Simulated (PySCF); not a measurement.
Frequency calculation, with input and output: CoO$_{2}$OH

CoO$_{2}$OH, computed with RKS-based PBE0, Co def2-TZVP, O def2-TZVP, H def2-TZVP; non-relativistic Hamiltonian; density fitting (PySCF 2.14.0).

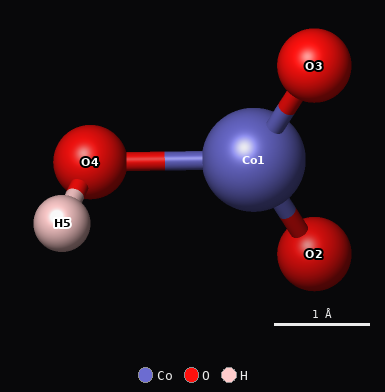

Figure 1. The structure (ball-and-stick view, seen at a tilt; atoms are numbered from 1 in the order of the input). Sticks mark near contacts. Bond lengths as drawn: Co–O 1.53 to 1.72 Å and H–O 0.97 Å.

**The input**
```python
from pyscf import gto, scf, dft
mol = gto.M(atom='''
Co     0.049908     0.069022    -0.008689
O      1.545317    -0.207182     0.192329
O     -0.719629     1.391427    -0.118261
O     -0.931988    -1.339341    -0.097172
H     -1.223723    -1.579743     0.792925''',
    basis={'Co': 'def2-TZVP', 'O': 'def2-TZVP', 'H': 'def2-TZVP'},
    charge=0, spin=0)
mf = dft.RKS(mol, xc='PBE0')
mf.grids.atom_grid = (75, 302)
aux = {'Co': 'def2-universal-JKFIT', 'O': 'def2-universal-JKFIT', 'H': 'def2-universal-JKFIT'}
mf = mf.density_fit(auxbasis=aux)
mf.conv_tol = 1e-09
mf.diis_space = 10
mf.max_cycle = 60
mf.verbose = 4
mf.kernel()
```

The script is an equivalent of the set-up of the self-consistent field. The run itself was carried out by a driver, which started from the orbitals of the step before it where there was one and computed the further properties.

Hardware: 4 threads of Arm Neoverse V1, 24 GiB of memory available, shared host.

Command:
```bash
OMP_NUM_THREADS=4 python axn.py task.json out
```

**What the program printed**
```
init E= -1608.54469136005
  HOMO = -0.339855376224363  LUMO = -0.197892527035994  gap/eV = 3.86301
cycle= 1 E= -1608.54469135996  delta_E= 9.25e-11  |g|= 2.27e-05  |ddm|= 1.41e-05
  HOMO = -0.339856311927496  LUMO = -0.197894998388705  gap/eV = 3.86296
cycle= 2 E= -1608.54469135777  delta_E= 2.19e-09  |g|= 0.000109  |ddm|= 5.94e-05
  HOMO = -0.339855809044175  LUMO = -0.197893765363772  gap/eV = 3.86298
cycle= 3 E= -1608.54469135996  delta_E= -2.19e-09  |g|= 2.3e-05  |ddm|= 5.27e-05
  HOMO = -0.339855555306295  LUMO = -0.197893133981347  gap/eV = 3.86299
cycle= 4 E= -1608.54469136006  delta_E= -9.87e-11  |g|= 4.21e-07  |ddm|= 1.09e-05
  HOMO = -0.339855582681574  LUMO = -0.197893176407613  gap/eV = 3.86299
Extra cycle  E= -1608.54469136006  delta_E= 2.27e-12  |g|= 3.87e-07  |ddm|= 1.02e-06
converged SCF energy = -1608.54469136006
```

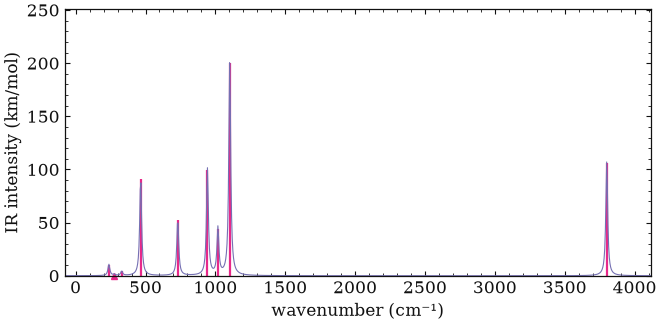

Figure 2. Harmonic infrared spectrum, unscaled: sticks (degenerate modes added up, dark ones marked on the axis) with a Lorentzian envelope of 16 cm⁻¹ full width, scaled to the tallest stick. 9 modes from 238 to 3801 cm⁻¹, none imaginary. The strongest line is at 1103 cm⁻¹ (200 km/mol). All modes, in cm⁻¹ (km/mol): 238 (10.5), 277 (1.1), 330 (4.1), 465 (91), 731 (53), 943 (100), 1018 (44), 1103 (200), 3801 (106).

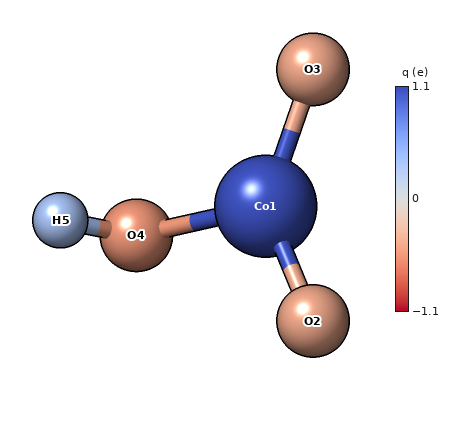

Figure 3. Mulliken charges, as the colour of each atom (ball-and-stick view, seen at a tilt; atoms are numbered from 1 in the order of the input; Mulliken charges depend strongly on the basis). By element: Co +1.05, O −0.54 to −0.42 and H +0.34 e.

**Results in brief**

```json
{"quantity": "outcome", "value": "converged"}
{"quantity": "total energy", "value": "−1608.544691 hartree"}
{"quantity": "HOMO", "value": "−9.25 eV"}
{"quantity": "LUMO", "value": "−5.38 eV"}
{"quantity": "zero-point energy", "value": "0.020288 hartree"}
{"quantity": "dipole moment", "value": "1.66 D"}
{"quantity": "wavenumbers, lowest and highest", "value": "238 and 3801 cm⁻¹"}
{"quantity": "wall time", "value": "2.1 min (CPU time 6.1 min)"}
{"quantity": "peak memory", "value": "1.7 GiB"}
```
